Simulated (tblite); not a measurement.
## Frequency calculation, with input and output: C2HF2N

The run: frequency calculation of C2HF2N. Method and program: GFN1-xTB, R-SCC (tblite 0.8.0).

The geometry was optimised with GFN1-xTB.

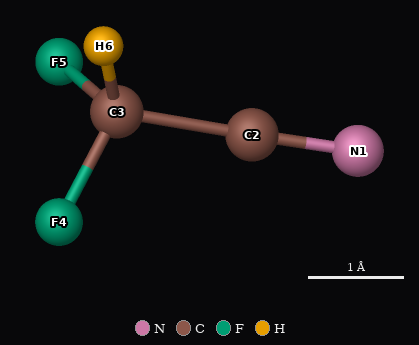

**Figure 1.** The input geometry (ball-and-stick view, seen at a tilt; atoms are numbered from 1 in the order of the input). Bond lengths as drawn: C–C 1.47 Å, C–F 1.34 Å, C–H 1.10 Å and C–N 1.15 Å.

The input (calc.py)
```python
import json
import numpy as np
from tblite.interface import Calculator
from tblite.interface import symbols_to_numbers
from ase.data import atomic_masses

symbols = list(map(str, np.loadtxt("geom.xyz", skiprows=2, usecols=0, dtype=str, ndmin=1)))
numbers = np.array(symbols_to_numbers(symbols))
positions = np.loadtxt("geom.xyz", skiprows=2, usecols=(1, 2, 3), ndmin=2) / 0.529177210903

calc = Calculator("GFN1-xTB", numbers, positions, charge=0, uhf=0)
calc.set("verbosity", 0)
calc.set("accuracy", 0.1)
result = calc.singlepoint()
h = 0.002  # bohr
n = positions.size
H, D = np.zeros((n, n)), np.zeros((n, 3))
for a in range(n):
    g, d = [], []
    for sign in (1, -1):
        x = positions.ravel().copy()
        x[a] += sign * h
        calc.update(x.reshape(-1, 3))
        y = calc.singlepoint()
        g.append(y.get('gradient').ravel())
        d.append(y.get('dipole'))
    H[a], D[a] = (g[0] - g[1]) / (2 * h), (d[0] - d[1]) / (2 * h)
mass = np.repeat(atomic_masses[numbers], 3)
H = (H + H.T) / 2 / np.sqrt(np.outer(mass, mass))
# project out translations and rotations
com = positions - atomic_masses[numbers] @ positions / atomic_masses[numbers].sum()
T = [np.tile(v, len(numbers)) for v in np.eye(3)] + [np.cross(com, v).ravel() for v in np.eye(3)]
U, sv, _ = np.linalg.svd((np.array(T) * np.sqrt(mass)).T)
Q = U[:, (sv > 1e-3 * sv.max()).sum():]
w, V = np.linalg.eigh(Q.T @ H @ Q)
freq = np.sign(w) * np.sqrt(np.abs(w)) * 5140.487
inten = (((Q @ V).T / np.sqrt(mass)) @ D) ** 2
inten = inten.sum(axis=1) * 974.88
print(f"E = {result.get('energy'):.8f} Eh, max gradient {np.abs(result.get('gradient')).max():.2e} Eh/bohr")
print("mode   frequency/cm^-1   IR/(km/mol)")
for i, (v, s) in enumerate(zip(freq, inten), 1):
    print(f"{i:4d} {v:14.2f} {s:14.3f}")
zpe = freq[freq > 0].sum() / 2 / 219474.63
print(f"imaginary modes: {(freq < -10).sum()}, zero-point energy {zpe:.6f} Eh = {zpe * 27.211386:.4f} eV")
out = {k: np.asarray(result.get(k)).tolist() for k in ("energy", "gradient", "charges", "dipole", "orbital-energies", "orbital-occupations")}
out.update(symbols=symbols, positions=(positions * 0.529177210903).tolist(), frequencies=freq.tolist(), intensities=inten.tolist(), zpe=zpe)
json.dump(out, open("results.json", "w"))
```

File geom.xyz
```
6
start geometry
N      1.131282    -1.737748     0.604209
C      0.531168    -0.813914     0.288907
C     -0.239664     0.386955    -0.076916
F     -1.422395     0.026422    -0.604797
F      0.433011     1.097321    -0.999076
H     -0.433402     1.040964     0.787672
```

Machine: 1 thread of Intel Xeon @ 2.50GHz (Skylake/Cascade Lake), 189 GiB of memory available, shared host.

Command:
```bash
python calc.py
```

What the program printed
```
E = -18.19048271 Eh, max gradient 2.05e-05 Eh/bohr
mode   frequency/cm^-1   IR/(km/mol)
   1         175.20         12.120
   2         243.58         22.351
   3         445.80         19.938
   4         551.08          3.135
   5         610.08          5.165
   6         904.86         18.930
   7        1077.96        226.793
   8        1104.10        113.253
   9        1262.96         43.865
  10        1269.27         12.964
  11        2393.08         14.227
  12        2949.39         13.278
imaginary modes: 0, zero-point energy 0.029587 Eh = 0.8051 eV
```

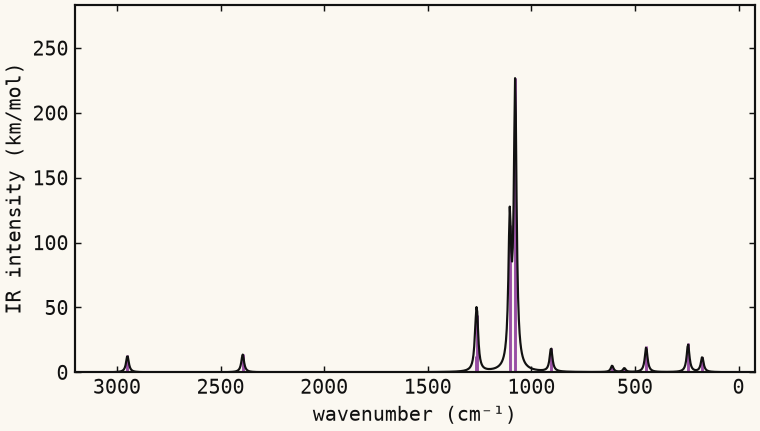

**Figure 2.** Harmonic infrared spectrum, unscaled: sticks (degenerate modes added up, dark ones marked on the axis) with a Lorentzian envelope of 16 cm⁻¹ full width, scaled to the tallest stick. 12 modes from 175 to 2949 cm⁻¹, none imaginary. The strongest line is at 1078 cm⁻¹ (227 km/mol). All modes, in cm⁻¹ (km/mol): 175 (12.1), 244 (22), 446 (19.9), 551 (3.1), 610 (5.2), 905 (18.9), 1078 (227), 1104 (113), 1263 (44), 1269 (13.0), 2393 (14.2), 2949 (13.3).

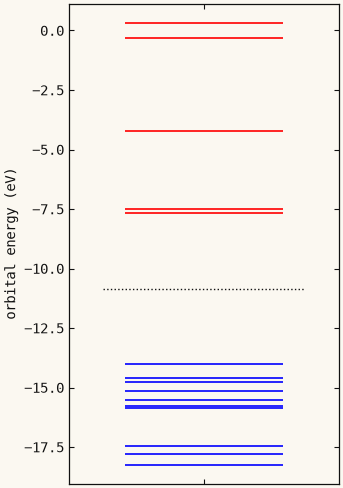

**Figure 3.** Orbital energies near the frontier; the dotted line parts filled from empty levels, and levels within 0.02 eV of each other stand side by side. Highest filled −14.03 eV, lowest empty −7.68 eV, 6.35 eV apart.

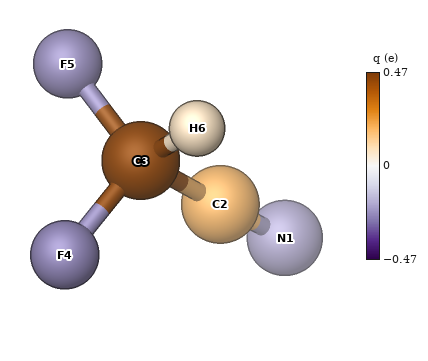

**Figure 4.** Mulliken charges, as the colour of each atom (ball-and-stick view, seen at a tilt; atoms are numbered from 1 in the order of the input). By element: N −0.22, C +0.20 to +0.45, F −0.25 and H +0.07 e.

Key numbers

```json
{"quantity": "outcome", "value": "converged"}
{"quantity": "total energy", "value": "−18.190483 hartree"}
{"quantity": "basis functions", "value": "22"}
{"quantity": "largest force", "value": "0.001 eV/Å"}
{"quantity": "HOMO", "value": "−14.03 eV"}
{"quantity": "LUMO", "value": "−7.68 eV"}
{"quantity": "zero-point energy", "value": "0.029587 hartree"}
{"quantity": "dipole moment", "value": "2.46 D"}
{"quantity": "wavenumbers, lowest and highest", "value": "175 and 2949 cm⁻¹"}
{"quantity": "wall time", "value": "0.67 s"}
{"quantity": "peak memory", "value": "0.067 GiB"}
```

Remarks

Settings chosen away from the usual ones: displacement.
